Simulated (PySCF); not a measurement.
Input file:

```
{"job": {"kind": "sp", "xc": "PBE0", "basis": "ma-def2-TZVP", "d3": "d3bj", "grid": 2}, "charge": -1, "multiplicity": 2}
O      0.448277     1.187695     0.422748
C     -0.373869     0.357884    -0.082871
O      0.179846    -0.921827    -0.470769
H     -1.347568     0.135467     0.436511
H      1.126490    -0.747559    -0.374678
```

Run with:

```sh
OMP_NUM_THREADS=1 python redox_run.py task.json out
```

Geometry: PBE0-D3(BJ)/ma-def2-SVP.

Computed with PySCF 2.14.0, density-fitted response routines, DFT single point, gas phase, functional PBE0.

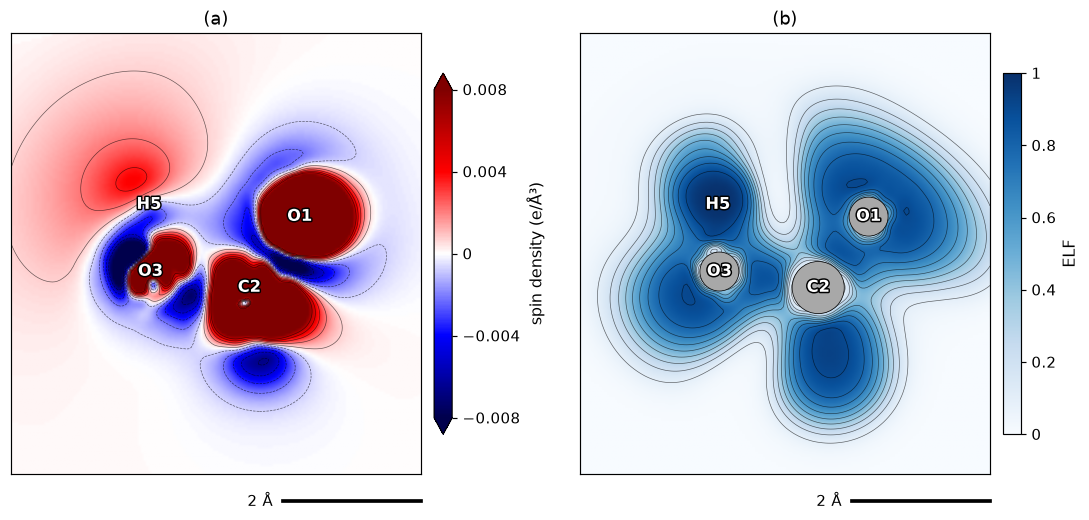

CH2O2 (charge −1, doublet). (a) spin density; (b) electron localisation function on the plane of atoms C2, O3 and H5. Grey discs cover the atomic cores in the ELF map.

**What does the map show?**

Atoms in the plane: O, C and H. C–O (1.27 Å): the ELF peaks at about 0.85 between the atoms; a polar covalent bond. O–H (0.97 Å): the ELF climbs to about 1 towards the hydrogen, as it does in any bond to H; a covalent bond by its length. C–O (1.45 Å): the ELF peaks at about 0.85 between the atoms; a shared but strongly polarised pair. The ELF also peaks beside O3 and O1, away from the bonds: non-bonding electrons, paired or unpaired. The unpaired spin (1 electron) lies mostly on C2 (about 0.5), O1 (about 0.2), H4 (about 0.1) and O3 (about 0.1), in electrons by Hirshfeld's partition.

Timing: the PySCF run behind this (5 atoms in its input) took 7.5 s of wall time on one thread of Arm Neoverse N1, with a peak memory of 0.43 GiB. The host was shared with other jobs.
